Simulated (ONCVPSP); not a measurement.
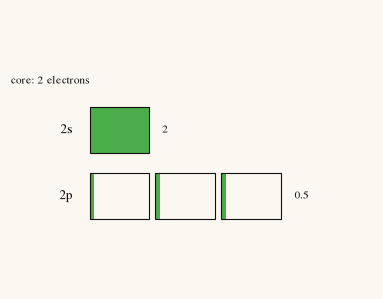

Fig. 1: The valence shells of the reference configuration: a box for each of the 2l + 1 orbitals, shaded by the share of the shell that is filled, with the electron count at the right.

Run report: C, pseudopotential generation

Carbon (C, Z = 6), core [He], reference valence 2s2 2p0.5 (an ion of charge +1.5), valence charge 4. Computed at this level: ONCV potential, LDA (Perdew-Zunger), scalar-relativistic, made with ONCVPSP 4.0.1.

### Input file
```
# ATOM AND REFERENCE CONFIGURATION
# atsym  z   nc   nv     iexc    psfile
  C 6.00    1    2        3      upf
#
#   n    l    f
    1    0    2.00
    2    0    2.00
    2    1    0.50
#
# PSEUDOPOTENTIAL AND OPTIMIZATION
# lmax
    2
#
#   l,   rc,      ep,       ncon, nbas, qcut
    0    1.00    0.00    4    8    6.30
    1    2.55    0.00    5    8    5.90
    2    2.45    0.44    4    9    4.00
#
# LOCAL POTENTIAL
# lloc, lpopt,  rc(5),   dvloc0
    4    5    0.80    4.00
#
# VANDERBILT-KLEINMAN-BYLANDER PROJECTORs
# l, nproj, debl
    0    3    3.70
    1    2    1.70
    2    2    3.60
#
# MODEL CORE CHARGE
# icmod, fcfact, rcfact
    3    5.25    1.20
#
# LOG DERIVATIVE ANALYSIS
# epsh1, epsh2, depsh
   -3.00    5.00    0.02
#
# OUTPUT GRID
# rlmax, drl
    6.00    0.01
#
# TEST CONFIGURATIONS
# ncnf
    4
# nvcnf
#   n    l    f
    2
    2    0    2.00
    2    1    2.00
#
    2
    2    0    2.00
    2    1    1.00
#
    2
    2    0    2.00
    2    1    0.00
#
    2
    2    0    0.00
    2    1    4.00
#
```

Run as:
```bash
oncvpsp.x < C.dat > C.out
```

### Output (extracts)
```
ONCVPSP  (Optimized Norm-Conservinng Vanderbilt PSeudopotential)
scalar-relativistic version 4.0.1

#   n    l    f        energy (Ha)
    1    0    2.00    -1.0851941E+01
    2    0    2.00    -1.1983564E+00
    2    1    0.50    -8.8740531E-01

Reference configufation results
  iterations    23
  all-electron total energy (Ha)   -3.66586290D+01

Begin loop to  construct optimized pseudo wave functions
and semi-local pseudopoentials for all angular momenta

   Wellstate for l =  0  n =  4
     eigenvalue =   2.5016
     asymptotic potential =   3.0016
     half-point radius =  2.4778

   Wellstate for l =  0  n =  5
     eigenvalue =   6.2016
     asymptotic potential =   6.7016
     half-point radius =  2.3493

Calculating optimized projector #   1

 for l=   0

    Fraction of norm inside rc  0.250759
    Optimizing pswf for qcut=   6.31 a_B^-1,  ecut=  19.89 Ha
    Residual kinetic energy error=  1.21D-03 Ha

    Energy error per electron        Cutoff
         Ha          eV             Ha
         0.01000     0.27211       13.37
         0.00100     0.02721       20.60
         0.00010     0.00272       79.71
         0.00001     0.00027      159.52

Calculating optimized projector #   2

 for l=   0

    Fraction of norm inside rc  0.056825
    Optimizing pswf for qcut=   6.31 a_B^-1,  ecut=  19.89 Ha
    Residual kinetic energy error=  1.95D-03 Ha

    Energy error per electron        Cutoff
         Ha          eV             Ha
         0.01000     0.27211       14.18
         0.00100     0.02721       35.45
         0.00010     0.00272      208.23
         0.00001     0.00027      246.02

Calculating optimized projector #   3

 for l=   0

    Fraction of norm inside rc  0.036625
    Optimizing pswf for qcut=   6.31 a_B^-1,  ecut=  19.89 Ha
    Residual kinetic energy error=  1.22D-02 Ha

    Energy error per electron        Cutoff
         Ha          eV             Ha
         0.01000     0.27211       20.58
         0.00100     0.02721       69.71
         0.00010     0.00272      289.14
         0.00001     0.00027      330.28

   Wellstate for l =  1  n =  4
     eigenvalue =   0.8126
     asymptotic potential =   1.3126
     half-point radius =  4.2739

Calculating optimized projector #   1

 for l=   1

    Fraction of norm inside rc  0.937060
    Optimizing pswf for qcut=   5.90 a_B^-1,  ecut=  17.38 Ha
    Residual kinetic energy error=  1.86D-06 Ha

    Energy error per electron        Cutoff
         Ha          eV             Ha
         0.01000     0.27211        9.33
         0.00100     0.02721       12.16
         0.00010     0.00272       14.29
         0.00001     0.00027       16.23

Calculating optimized projector #   2

 for l=   1

    Fraction of norm inside rc  0.279535
    Optimizing pswf for qcut=   5.90 a_B^-1,  ecut=  17.38 Ha
    Residual kinetic energy error=  5.30D-05 Ha

    Energy error per electron        Cutoff
         Ha          eV             Ha
         0.01000     0.27211       10.86
         0.00100     0.02721       14.00
         0.00010     0.00272       16.75
         0.00001     0.00027       33.05

   Wellstate for l =  2  n =  4
     eigenvalue =   0.4400
     asymptotic potential =   0.9400
     half-point radius =  5.2061

   Wellstate for l =  2  n =  6
     eigenvalue =   4.0400
     asymptotic potential =   4.5400
     half-point radius =  3.8449

Calculating optimized projector #   1

 for l=   2

    Fraction of norm inside rc  0.277553
    Optimizing pswf for qcut=   4.00 a_B^-1,  ecut=   8.01 Ha
    Residual kinetic energy error=  2.52D-04 Ha

    Energy error per electron        Cutoff
         Ha          eV             Ha
         0.01000     0.27211        4.68
         0.00100     0.02721        6.78
         0.00010     0.00272       12.40
         0.00001     0.00027       47.07

Calculating optimized projector #   2

 for l=   2

    Fraction of norm inside rc  0.188197
    Optimizing pswf for qcut=   4.00 a_B^-1,  ecut=   8.01 Ha
    Residual kinetic energy error=  8.29D-02 Ha

    Energy error per electron        Cutoff
         Ha          eV             Ha
         0.01000     0.27211       10.36
         0.00100     0.02721       55.91
         0.00010     0.00272       66.00
         0.00001     0.00027       81.77

Construct Vanderbilt / Kleinmman-Bylander projectors

B matrix Hermiticity error, ll=   0
   1   2   -1.4974E-04
   1   3    2.9933E-04
   2   3    1.0037E-04

  Orthonormal projector coefficients -6.8521E+01  8.9075E+00  1.7012E+00

B matrix Hermiticity error, ll=   1
   1   2   -3.4782E-05

  Orthonormal projector coefficients -1.1780E+00 -5.4616E-01

B matrix Hermiticity error, ll=   2
   1   2    1.4230E-05

  Orthonormal projector coefficients  1.8412E+01 -1.4823E+00

Model core correction analysis
  based on d2Exc/dn_idn_j

d2excae - all-electron derivatives

   -6.986287D-02   -6.563954D-02
   -6.564413D-02   -6.685722D-02

d2excps - pseudofunction derivatives with no core correction

   -7.393316D-02   -7.323033D-02
   -7.323079D-02   -7.286310D-02

rms 2nd derivative error    6.477180E-03

rmatch, rhocmatch    0.5995    1.8629

Teter function model core charge with specified parameters

d2excps - pseudofunction derivatives with core correction

   -7.133446D-02   -7.074757D-02
   -7.074818D-02   -7.041493D-02

rms 2nd derivative error    4.091642E-03

Pseudoatom total energy   -4.574909

Diagnostic tests using Vanderbilt-Kleinman-Bylander pseudopotentials
  1 or more projectors used as specified by nproj input data

   l    rcore       rmatch      e in        delta e   norm test  slope test

   0   1.0028271   1.0332751  -1.1983564  -0.0000054   1.0000322   1.0000037
   0   1.0028271   1.0332751   2.5016436   0.0000233   1.0002404   1.0002404
   0   1.0028271   1.0332751   6.2016436   0.0000138   1.0003554   1.0003554

   1   2.5651280   2.6430109  -0.8874053  -0.0000002   1.0000170   1.0000194
   1   2.5651280   2.6430109   0.8125947   0.0000044   1.0000262   1.0000262

   2   2.4599325   2.5346213   0.4400000   0.0000021   1.0000059   1.0000059
   2   2.4599325   2.5346213   4.0400000   0.0000097   1.0000241   1.0000241

 Testing for bound ghosts
   n   l    E NL Schr. Eq   E Basis Diag.   E Cutoff

       0                       -7.541916    344.55  WARNING - GHOST(-)
   1   0       -1.198362       -1.149885    344.55

   2   1       -0.887406       -0.887348     46.17

   3   2       -0.170570       -0.144762     73.61

 Testing for highly-localized positive-energy ghosts
       l    <radius>/rc     E Basis Diag.   E Cutoff

       2        0.884020       20.788607     73.61  WARNING - GHOST(+)

Test configuration 0

   n   l     f        eae           eps        diff
   1   0  2.0000  -10.85194053
   2   0  2.0000   -1.19835642   -1.19836182   -5.40D-06
   2   1  0.5000   -0.88740531   -0.88740555   -2.42D-07

    Total energies and differences
      AE_ref= -3.66586290D+01  AE_tst= -3.66586290D+01  dif=  0.00D+00
      PS_ref= -4.57490927D+00  PS_tst= -4.57490927D+00  dif=  0.00D+00
      PSP excitation error=  0.00D+00

Test configuration 1

   n   l     f        eae           eps        diff
   1   0  2.0000   -9.95227010
   2   0  2.0000   -0.50140375   -0.50099622    4.08D-04
   2   1  2.0000   -0.19918463   -0.20485973   -5.68D-03

    Total energies and differences
      AE_ref= -3.66586290D+01  AE_tst= -3.74404821D+01  dif= -7.82D-01
      PS_ref= -4.57490927D+00  PS_tst= -5.36528447D+00  dif= -7.90D-01
      PSP excitation error=  8.52D-03

Test configuration 2

   n   l     f        eae           eps        diff
   1   0  2.0000  -10.50414433
   2   0  2.0000   -0.94103767   -0.94334548   -2.31D-03
   2   1  1.0000   -0.62922917   -0.63512804   -5.90D-03

    Total energies and differences
      AE_ref= -3.66586290D+01  AE_tst= -3.70366884D+01  dif= -3.78D-01
      PS_ref= -4.57490927D+00  PS_tst= -4.95466756D+00  dif= -3.80D-01
      PSP excitation error=  1.70D-03

Test configuration 3

   n   l     f        eae           eps        diff
   1   0  2.0000  -11.24403485
   2   0  2.0000   -1.47630102   -1.47031835    5.98D-03

    Total energies and differences
      AE_ref= -3.66586290D+01  AE_tst= -3.61451728D+01  dif=  5.13D-01
      PS_ref= -4.57490927D+00  PS_tst= -4.06410504D+00  dif=  5.11D-01
      PSP excitation error=  2.65D-03

Test configuration 4

   n   l     f        eae           eps        diff
   1   0  2.0000  -10.01105637
   2   1  4.0000   -0.22733873   -0.23361927   -6.28D-03

    Total energies and differences
      AE_ref= -3.66586290D+01  AE_tst= -3.68334845D+01  dif= -1.75D-01
      PS_ref= -4.57490927D+00  PS_tst= -4.77081085D+00  dif= -1.96D-01
      PSP excitation error=  2.10D-02
```

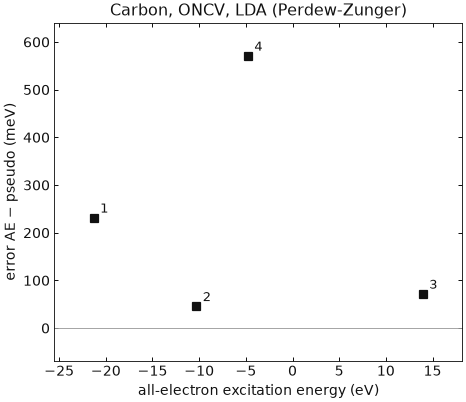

Fig. 2: Errors, all-electron minus pseudo, of the energies of valence configurations relative to the unpolarised reference 2s2 2p0.5. Points: 1 = 2s2 2p2; 2 = 2s2 2p1; 3 = 2s2 2p0; 4 = 2s0 2p4.

- Worst configuration: 2s0 2p4 (neutral): the error is +571 meV on an all-electron energy of -4.76 eV relative to the reference, or 12 %.
- Configurations within 10 meV and within 50 meV: 0 and 1 of 4. The potential isn't sound: its ghost test gives GHOST(-) flagged for s at -205.2 eV; no localised positive-energy state flagged (flags above 300 eV left out).

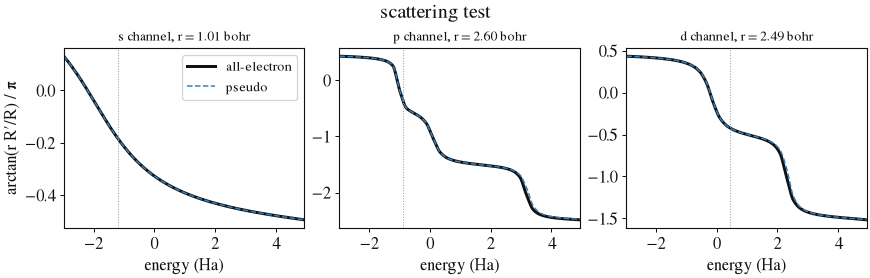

Fig. 3: Unwrapped phase arctan(r R′/R) in units of π against energy, all-electron (solid) and pseudo (dashed); the pseudo phase is matched to the all-electron one at the reference energy. Here R(r) is the radial function. The dotted line marks the reference energy of the channel. Not drawn: f: not judged.

- Range over which the phases agree within 0.05 rad: s: over the whole range drawn; p: up to about 2.8 Ha; d: up to about 1.9 Ha.
- Poles, where the radial function vanishes at the test radius: s: all-electron at no energy in the range, pseudo at no energy in the range; p: all-electron at -0.8 and 1.6 Ha, pseudo at -0.8 and 1.6 Ha; d: all-electron at 1.0 and 4.4 Ha, pseudo at 1.0 and 4.4 Ha.
- Ghost states: the plot shows none: the two phases stay within 0.41 rad of each other in all channels drawn. The separate test gives: GHOST(-) flagged for s at -205.2 eV; no localised positive-energy state flagged (flags above 300 eV left out). The bound ghosts lie below the range of the plot.

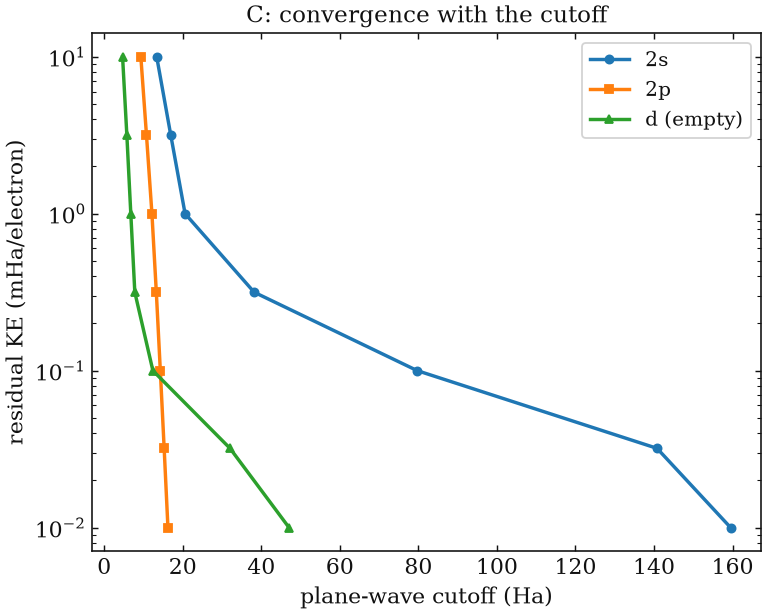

Fig. 4: Residual kinetic energy of the pseudo-waves (the first of each channel, and further valence shells) beyond the plane-wave cutoff, as the generator prints it.

- Cutoffs for 1 mHa per electron: 2s: 21 Ha; 2p: 12 Ha; d (empty): 6.8 Ha.
- Cutoffs for the occupied states: 21 Ha for 1 mHa and 80 Ha for 0.1 mHa per electron. The first is set by 2s.
- Hardest wave at 1 mHa per electron: 2s, with rc = 1.00 bohr and qcut = 6.3 1/bohr. The optimisation minimises, but can't always remove, the kinetic energy above qcut²/2 = 19.8 Ha, and a larger rc would as a rule soften the wave at some cost in transferability.

### Key numbers

- outcome: generated, with a ghost state
- cutoffs needed: 21 Ha and 80 Ha (the cutoffs at which the residual kinetic energy of the hardest occupied pseudo-wave falls to 1 and 0.1 mHa per electron)
- ghost test: GHOST(-) flagged for s at -205.2 eV; no localised positive-energy state flagged (flags above 300 eV left out)
- largest excitation error: +571 meV (all-electron minus pseudo) for 2s0 2p4, out of 4 test configurations
- rms error of d²Exc/dni dnj: 6.48 mHa without and 4.09 mHa with the model core
- range over which the phases arctan(r R′/R) at the test radius agree within 0.05 rad (a looser test near the poles than one of phase shifts): s: over the whole range computed; p: up to about 2.8 Ha; d: up to about 1.9 Ha; f: not judged, local potential alone
- hardware: 1 CPU thread, shared host
- wall time: 3.9 s

### Remarks

The potential has a bound ghost state, so it can't be used as it stands. An excitation error of 571 meV in its own tests makes this a poorly transferable potential.
